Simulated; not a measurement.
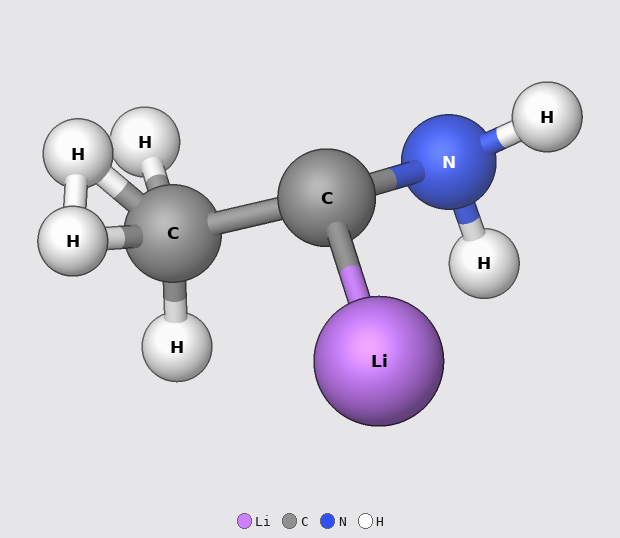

Starting geometry of the run.

The calculation was set up as follows.

```yaml
crystal:
  periodic: [false, false, false]
  atoms:
    - {symbol: Li, position_ang: [-2.300595, 0.390782, 0.288890]}
    - {symbol: C, position_ang: [-0.359061, 0.214476, -0.309893]}
    - {symbol: C, position_ang: [0.244646, -1.141404, 0.031082]}
    - {symbol: N, position_ang: [0.615230, 1.255305, 0.126481]}
    - {symbol: H, position_ang: [0.459234, -1.771001, -0.794242]}
    - {symbol: H, position_ang: [0.271962, -1.325306, 1.112597]}
    - {symbol: H, position_ang: [1.283720, -1.227387, -0.326255]}
    - {symbol: H, position_ang: [-0.336984, -1.957473, -0.412772]}
    - {symbol: H, position_ang: [0.343923, 2.160837, -0.238264]}
    - {symbol: H, position_ang: [0.592605, 1.351269, 1.135802]}
basis:
  gaussian: {orbitals: def2-SVP}
hamiltonian: {xc: pbe, dispersion: d4}
relax: {f_tol: 0.03, max_steps: 250}
```

It was started with:

```sh
dft run in.yaml --threads 2 --pin off --events-out ev --progress --plain --max-ram 4352MiB
```

Result (its end):

```
mean field -3855.89653692 eV, -141.7015841111 hartree, gradient 1.9e-5 eV, S^2 0.000000; 2 other end points of the search recorded, 0 dependent functions left out
the calculation of the forces begins
reference -3855.89660182 eV, -141.7015864964 hartree; 14, 14 occupied and 67, 67 virtual orbitals, 972 factors
Total energy: -3856.03324188 eV, -141.7066079259 hartree
Atom 0 at    -2.673787     0.708730    -0.387865 Å, force    -0.001312     0.000949     0.000634 eV/Å
Atom 1 at    -0.808164     0.016632    -0.042146 Å, force     0.000597    -0.005907     0.000250 eV/Å
Atom 2 at    -0.508452    -1.459983     0.157102 Å, force    -0.000006     0.005004     0.001297 eV/Å
Atom 3 at     0.234731     0.787984     0.025883 Å, force    -0.002486     0.003427    -0.001335 eV/Å
Atom 4 at    -0.824423    -2.042968    -0.736910 Å, force    -0.001598    -0.001761     0.000437 eV/Å
Atom 5 at     0.573986    -1.645017     0.346655 Å, force     0.000723    -0.000210    -0.001493 eV/Å
Atom 6 at     3.355642     0.882741     0.190947 Å, force    -0.000103     0.000282     0.001093 eV/Å
Atom 7 at    -1.100759    -1.865936     1.007502 Å, force     0.000379    -0.001039    -0.000882 eV/Å
Atom 8 at    -0.017869     1.784101    -0.117699 Å, force     0.003654    -0.001172    -0.000482 eV/Å
Atom 9 at     2.583775     0.783815     0.169956 Å, force     0.000152     0.000428     0.000482 eV/Å
Dipole moment:    -1.508191     0.421787    -0.250674 e Å
```

The run behind this (10 atoms in its input) took 67 s (wall time) on 2 threads of Arm Neoverse V1. The host was shared with other jobs. The program was a development build.
